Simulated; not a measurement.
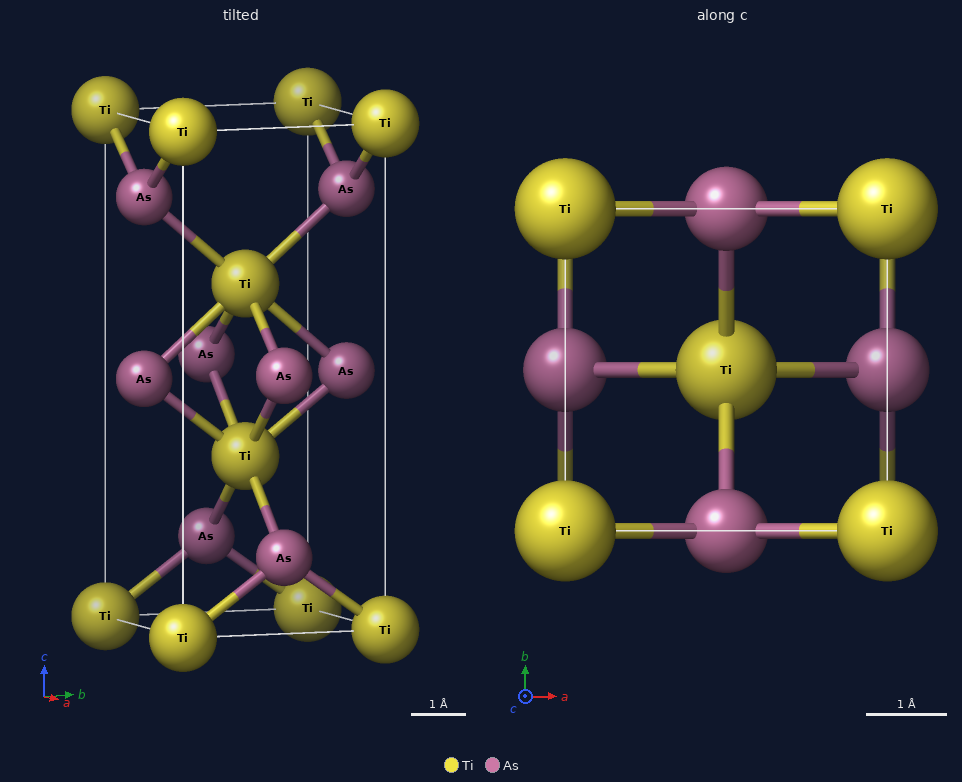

Ball-and-stick drawing of the structure, looking slightly off an axis and along the c axis. Atoms at the boundary of the conventional unit cell (the box) are drawn once for each face, edge or corner they touch. Cell: a = 4.05 Å, b = 4.05 Å, c = 9.52 Å, α = 90.00°, β = 90.00°, γ = 90.00°.

The initial geometry was a structure type filled with these elements by a generator (whether the compound takes this form wasn't checked). Earlier steps of the study, as a rule a relaxation of our own, may have changed the cell and positions, so they can lie some per cent off the listed ones. It was the input of a calculation with the program.

### Describe the crystal.

This is Ti₃As₄. Its lattice is primitive tetragonal, its space group P-4m2 (No. 115). Cell content 3 Ti, 4 As; Z = 1. Each As atom has four Ti at about 2.5 to 2.7 Å around it. Ti takes two kinds of site: 2f with six As at about 2.5 to 2.7 Å; 1a with four As in a tetrahedral arrangement at about 2.5 Å. Not all metal-metal contacts are counted. The bonds build a three-dimensional framework.

Method used: DFT PBE, scalar-relativistic, plane waves, PAW. It ran with plane waves up to 420 eV, k-points on a 10×10×4 grid, Gaussian smearing of 0.1 eV, no spin polarisation.

### How large a gap does the method give, if there is one?

A metal: bands cross the Fermi level.

### List the Bader charges.

Ti +1.34 to +1.40 e; As -1.28 to -0.77 e.

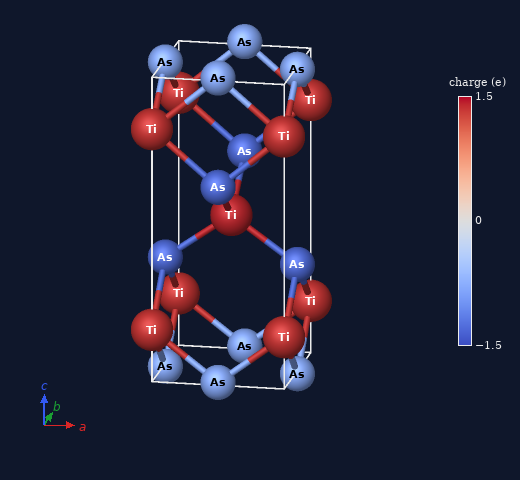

The atoms coloured by those charges. The run's cell of 7 atoms is drawn, so axes and origin can differ from the first picture.

### Is the structure relaxed at this level of theory?

Yes. All forces vanish to within 0.01 eV/Å. The pressure is 0.0 GPa, close to zero.

The PBE single point behind this (7 atoms in its input) took 8.1 min (wall time) on one thread of Intel Xeon at 2.5 GHz (Skylake/Cascade Lake), with a peak memory of 1 GiB. Launch command: `dft run input.yaml --threads 1 --pin off --max-ram 2560MiB --backend cpu --events-out ev --progress --plain --runs-dir out`. The host was shared with other jobs. The program was a development build.
